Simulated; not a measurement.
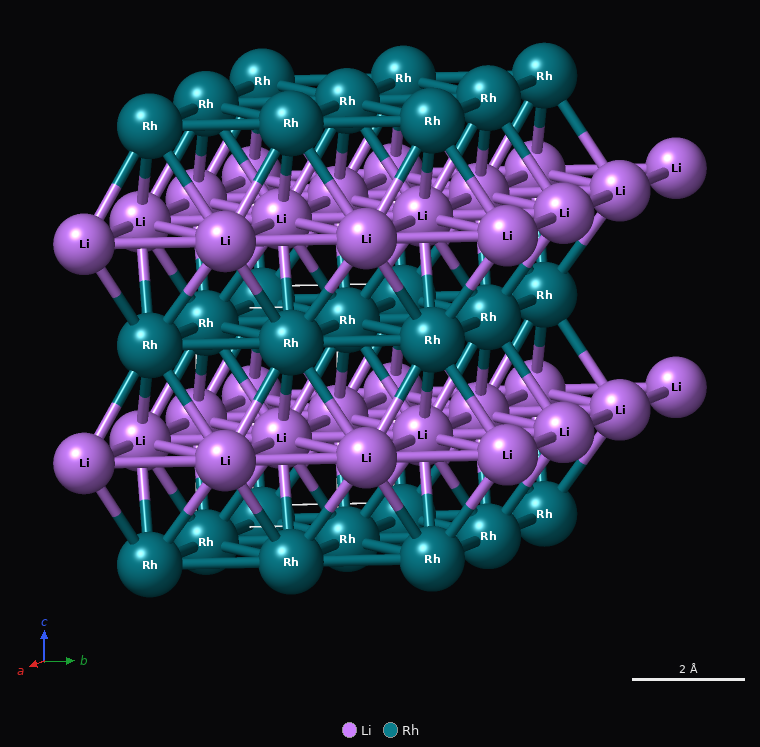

The structure as given in the input (ball-and-stick view of the cell of the calculation, repeated 3 × 3 × 2, seen slightly off an axis). Near neighbours in the crystal (not all of them lie inside the picture): Li has 6 Li at 2.55 Å and 6 Rh at 2.48 Å; Rh has 6 Li at 2.48 Å and 6 Rh at 2.55 Å.

**Single-point calculation, with input and output: LiRh**

System: LiRh (P-6m2, 2 atoms in the cell).
Method: DFT, PBEsol, paw_fr, spin-orbit coupling.

The run did not end well.

## The program's output
```
Warning: output.stress: scf.convergence.dr2_threshold = 1e-7 eV (the SCF's general default) is looser than the 2e-10 eV advised for a printed stress (1e-10 eV for each atom of the cell: 2). What an SCF threshold leaves in a stress goes as its square root, and in the free energy as the threshold itself, and one threshold admits the most on a small cell: of the crystals measured, under no hybrid functional and no lock of the moments, on runs that ended without the residual-converged pass, on stresses that held no estimate of that error, the worst erred by over 100 MPa in a component at 1e-7 eV an atom and by under 5 at 1e-10. Set scf.convergence.dr2_threshold to 2e-10 eV or tighter. The threshold is an SCF's pass mark: one that does not reach it within its budget of iterations ends unconverged, or closes short of it on a stop that the run arms, and scf.convergence.dr2_threshold's page says what that costs each kind of run
Engine: dft, x86_64-unknown-linux-gnu
Pseudopotentials: kind: paw_fr
Pseudopotential: Li, paw_fr, valence charge 3, recommended cutoff 420 eV (normal), Li.paw#standard-fr
Pseudopotential: Rh, paw_fr, valence charge 17, recommended cutoff 420 eV (normal), Rh.paw#standard-fr
Functional definition: PBEsol
  exchange = pbesol_x
  correlation = pbesol_c
Crystal: 2 atoms, lattice volume = 22.405 Å³
Basis set: ecut = 549.6700021689576 eV, 627 PW (Γ), exchange–correlation on 72×72×108 points (8 copies of the dense FFT grid, shifted against one another)
Bands: 28, of which v1, the nominal top of the filled ones, is band 20 counted from 1 (19 counted from 0)
Symmetry: 6 space group operations + 6 with time reversal
Magnetic group: BNS 187.213 (UNI 1443), of the structure as read, at distance tolerance 2.8e-5 Å
k-points: 255 of 2048 (time reversal used)
Projection manifold: j_resolved (fully-relativistic pseudo-atomic orbitals)
Non-local potential: Li, projectors of the file, l = 0: 3, l = 1: 4, l = 2: 2
Non-local potential: Rh, projectors of the file, l = 0: 3, l = 1: 4, l = 2: 4, l = 3: 2
PAW form: soft (Blöchl's): semilocal exchange-correlation on the pseudo side does not see the compensation charge
PAW frozen core: Rh, regenerated for the run's functional, and the local potential with it (the file was generated under x = pbe(κ = 0.804, μ = 0.2195149727645171), c = pbe(β = 0.06672455060314922))
PAW one-centre angular grid: Li, 110 points (default); XC on 64 Gauss nodes
PAW one-centre angular grid: Rh, 590 points (default); XC on 64 Gauss nodes
Initial density: superposition of atomic densities (chi_scale 0.1, normalization cell, long waves kept (reshape's long-wave potential 0.00 eV rms))
Starting moments: Σ|m| = 1 μB on 1 of 2 sites
Initial wavefunctions: pseudopotential atomic-orbital guess
Functional: x = pbesol(κ = 0.804, μ = 0.12345679012345678), c = pbesol(β = 0.046)
SCF iter   1: F=—  HF=-6545.193325 eV  |F-HF|=—  |Δ(HF+E_count)|=         —  Δρ=1.60e-1  dr2=8.87e0  dr2_m=2.59e-1  ethr=3.10e-3  |M|=4.18e-1 ∫|m|=4.25e-1 μB  |m|>n=0.0e0 m-floor=0.0e0 τ_xc=6.1e-16 mc-row=0.0e0  β_m=0.30  ⟨swp⟩=7.4  Hψ=38203  notcnv=0  defer=47
preconditioner: auto → none  [metal: Δε(μ)=0.004 eV  Ē_g=9.070 eV  σ=0.050 eV  W_gap=0.02  n_scr=2 (ndim 8)  ℏωp=24.8 eV  f_vac=0.000  D(μ)=1.73/eV (n_scr^D=22)  sad-step TF]
SCF iter   2: F=—  HF=-6543.938840 eV  |F-HF|=—  |Δ(HF+E_count)|=    1.25e0  Δρ=7.56e-2  dr2=1.98e0  dr2_m=1.80e-1  ethr=3.10e-3  |M|=2.82e-1 ∫|m|=3.34e-1 μB  |m|>n=0.0e0 m-floor=0.0e0 τ_xc=1.2e-4 mc-row=0.0e0  β_m=0.30  ⟨swp⟩=2.2  Hψ=13575  notcnv=0  defer=532
SCF iter   3: F=—  HF=-6543.548853 eV  |F-HF|=—  |Δ(HF+E_count)|=   3.90e-1  Δρ=4.06e-2  dr2=9.19e-2  dr2_m=8.48e-2  ethr=3.10e-3  |M|=2.96e-1 ∫|m|=3.36e-1 μB  |m|>n=0.0e0 m-floor=0.0e0 τ_xc=2.3e-4 mc-row=0.0e0  β_m=0.30  ⟨swp⟩=2.4  Hψ=11445  notcnv=0  defer=537
SCF iter   4: F=—  HF=-6543.572991 eV  |F-HF|=—  |Δ(HF+E_count)|=   2.41e-2  Δρ=2.69e-2  dr2=8.01e-2  dr2_m=3.73e-2  ethr=4.60e-4  |M|=3.18e-1 ∫|m|=3.50e-1 μB  |m|>n=0.0e0 m-floor=0.0e0 τ_xc=2.9e-4 mc-row=0.0e0  β_m=0.30  ⟨swp⟩=2.7  Hψ=15324  notcnv=0  defer=625
SCF iter   5: F=—  HF=-6543.556749 eV  |F-HF|=—  |Δ(HF+E_count)|=   1.62e-2  Δρ=2.47e-2  dr2=2.00e-3  dr2_m=3.13e-2  ethr=4.00e-4  |M|=2.62e-1 ∫|m|=2.94e-1 μB  |m|>n=0.0e0 m-floor=0.0e0 τ_xc=3.0e-4 mc-row=0.0e0  β_m=0.30  ⟨swp⟩=2.2  Hψ=9584  notcnv=0  defer=637
SCF iter   6: F=—  HF=-6543.562817 eV  |F-HF|=—  |Δ(HF+E_count)|=   6.07e-3  Δρ=2.08e-2  dr2=6.65e-4  dr2_m=2.22e-2  ethr=1.00e-5  |M|=2.31e-1 ∫|m|=2.60e-1 μB  |m|>n=0.0e0 m-floor=0.0e0 τ_xc=2.9e-4 mc-row=0.0e0  β_m=0.30  ⟨swp⟩=2.7  Hψ=10879  notcnv=0  defer=638
SCF iter   7: F=—  HF=-6543.565942 eV  |F-HF|=—  |Δ(HF+E_count)|=   3.12e-3  Δρ=1.79e-2  dr2=3.61e-5  dr2_m=1.64e-2  ethr=3.33e-6  |M|=2.01e-1 ∫|m|=2.29e-1 μB  |m|>n=0.0e0 m-floor=0.0e0 τ_xc=2.6e-4 mc-row=0.0e0  β_m=0.30  ⟨swp⟩=2.2  Hψ=9468  notcnv=0  defer=638
SCF iter   8: F=—  HF=-6543.568281 eV  |F-HF|=—  |Δ(HF+E_count)|=   2.34e-3  Δρ=1.53e-2  dr2=1.12e-5  dr2_m=1.21e-2  ethr=1.81e-7  |M|=1.77e-1 ∫|m|=2.03e-1 μB  |m|>n=0.0e0 m-floor=0.0e0 τ_xc=2.3e-4 mc-row=0.0e0  β_m=0.30  ⟨swp⟩=2.4  Hψ=10897  notcnv=0  defer=639
Mixer restart at iter 8: flushing history
spin-set hold released at iteration 8 (site moments contracting): the magnetisation degrees of freedom join the quasi-Newton model from the next iteration; the mixer history was flushed
SCF iter   9: F=—  HF=-6543.570062 eV  |F-HF|=—  |Δ(HF+E_count)|=   1.78e-3  Δρ=1.33e-2  dr2=2.02e-5  dr2_m=9.03e-3  ethr=5.58e-8  |M|=1.55e-1 ∫|m|=1.79e-1 μB  |m|>n=0.0e0 m-floor=0.0e0 τ_xc=1.9e-4 mc-row=0.0e0  β_m=0.35  ⟨swp⟩=2.0  Hψ=11613  notcnv=0  defer=639
SCF iter  10: F=—  HF=-6543.574464 eV  |F-HF|=—  |Δ(HF+E_count)|=   4.40e-3  Δρ=6.63e-3  dr2=1.15e-4  dr2_m=2.27e-3  ethr=5.58e-8  |M|=8.34e-2 ∫|m|=9.86e-2 μB  |m|>n=0.0e0 m-floor=0.0e0 τ_xc=7.3e-5 mc-row=0.0e0  β_m=0.60  ⟨swp⟩=3.1  Hψ=14685  notcnv=0  defer=638
SCF iter  11: F=—  HF=-6543.576246 eV  |F-HF|=—  |Δ(HF+E_count)|=   1.78e-3  Δρ=1.47e-3  dr2=5.07e-4  dr2_m=1.24e-4  ethr=5.58e-8  |M|=1.56e-2 ∫|m|=2.15e-2 μB  |m|>n=0.0e0 m-floor=0.0e0 τ_xc=7.2e-6 mc-row=0.0e0  β_m=0.56  ⟨swp⟩=3.0  Hψ=14322  notcnv=0  defer=639
SCF iter  12: F=—  HF=-6543.576220 eV  |F-HF|=—  |Δ(HF+E_count)|=   2.60e-5  Δρ=9.90e-4  dr2=4.05e-5  dr2_m=5.63e-5  ethr=5.58e-8  |M|=1.01e-2 ∫|m|=1.43e-2 μB  |m|>n=0.0e0 m-floor=0.0e0 τ_xc=3.4e-6 mc-row=0.0e0  β_m=0.70  ⟨swp⟩=2.6  Hψ=13628  notcnv=0  defer=641
SCF iter  13: F=—  HF=-6543.576265 eV  |F-HF|=—  |Δ(HF+E_count)|=   4.52e-5  Δρ=2.41e-4  dr2=1.78e-6  dr2_m=3.31e-6  ethr=5.58e-8  |M|=2.06e-3 ∫|m|=3.15e-3 μB  |m|>n=0.0e0 m-floor=0.0e0 τ_xc=2.0e-7 mc-row=0.0e0  β_m=0.78  ⟨swp⟩=2.1  Hψ=11426  notcnv=0  defer=641
SCF iter  14: F=—  HF=-6543.576268 eV  |F-HF|=—  |Δ(HF+E_count)|=   2.49e-6  Δρ=5.86e-5  dr2=1.25e-7  dr2_m=1.93e-7  ethr=8.88e-9  |M|=2.73e-4 ∫|m|=5.85e-4 μB  |m|>n=0.0e0 m-floor=0.0e0 τ_xc=1.3e-8 mc-row=0.0e0  β_m=0.81  ⟨swp⟩=2.0  Hψ=11619  notcnv=0  defer=641
SCF iter  15: F=—  HF=-6543.576268 eV  |F-HF|=—  |Δ(HF+E_count)|=   1.32e-7  Δρ=1.08e-5  dr2=3.90e-9  dr2_m=6.06e-9  ethr=5.00e-10  |M|=1.11e-4 ∫|m|=1.17e-4 μB  |m|>n=0.0e0 m-floor=0.0e0 τ_xc=1.8e-10 mc-row=0.0e0  β_m=0.89  ⟨swp⟩=9.5  Hψ=32778  notcnv=0
SCF iter  16: F=—  HF=-6543.576268 eV  |F-HF|=—  |Δ(HF+E_count)|=   6.02e-9  Δρ=2.88e-6  dr2=1.35e-9  dr2_m=8.91e-11  ethr=1.95e-11  |M|=1.83e-5 ∫|m|=1.95e-5 μB  |m|>n=0.0e0 m-floor=0.0e0 τ_xc=5.9e-12 mc-row=0.0e0  β_m=0.75  ⟨swp⟩=3.0  Hψ=18484  notcnv=0
```

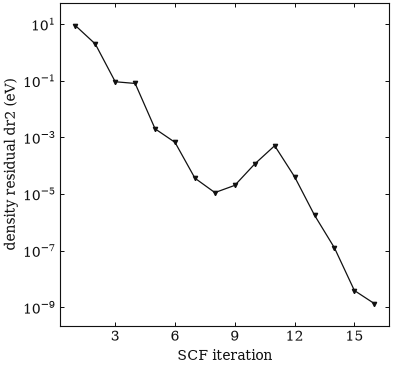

Convergence of the self-consistent field: density residual dr2 against the SCF iteration. The run ended after 16 iterations.

This output came from the following input.

## The input
```yaml
crystal:
  lattice:
    - [2.5470633498, 0.0, 0.0]
    - [-1.2735316749, 2.205821566, 0.0]
    - [0.0, 0.0, 3.9877879997]
  atoms:
    - { symbol: Li, position: [0.0, 0.0, 0.5] }
    - { symbol: Rh, position: [0.6666666667, 0.3333333333, 0.0], spin: 1.0, spin_axis: [0, 0, 1] }
magnetization:
  noncollinear: true
  spin_orbit: true
kpoints:
  mp_grid: { grid: [16, 16, 8] }
  band_path:
    path:
      - [0.0, 0.0, 0.0]
      - [0.5, 0.0, 0.0]
      - [0.3333333333, 0.3333333333, 0.0]
      - [0.0, 0.0, 0.0]
      - [0.0, 0.0, 0.5]
      - [0.5, 0.0, 0.5]
      - [0.3333333333, 0.3333333333, 0.5]
      - [0.0, 0.0, 0.5]
      - [0.5, 0.0, 0.5]
    npoints: 6
scf:
  occupations: { method: fermi_dirac, width: 0.05 }
hamiltonian:
  xc: pbesol
  pseudopotentials: { kind: paw_fr }
output:
  forces: true
  stress: true
  eigenvalues: true
  populations: true
basis:
  ecutrho_ratio: 12
  ecutwfc: "40.4 Ry"
```

Command:
```bash
dft run input.yaml --threads 1 --pin off --max-ram 2048MiB --backend cpu --events-out ev --progress --plain --runs-dir out
```

## What the run reported

- outcome: stopped at the time limit
- space group (tolerance 0.01 Å): P-6m2 (187)
- hardware: 1 thread of AMD EPYC (Zen 3), 32 GiB of memory available, shared host
- wall time: 2.2 min
- peak memory: 0.81 GiB

Settings chosen away from the usual ones: basis.ecutrho_ratio = 12, hamiltonian.pseudopotentials = {"kind": "paw_fr"}, magnetization = {"noncollinear": true, "spin_orbit": true}, basis.ecutwfc = "40.4 Ry". The run was cut off by its time limit, so the output is incomplete. Warnings of the run: the SCF threshold is looser than advised for the printed stress.
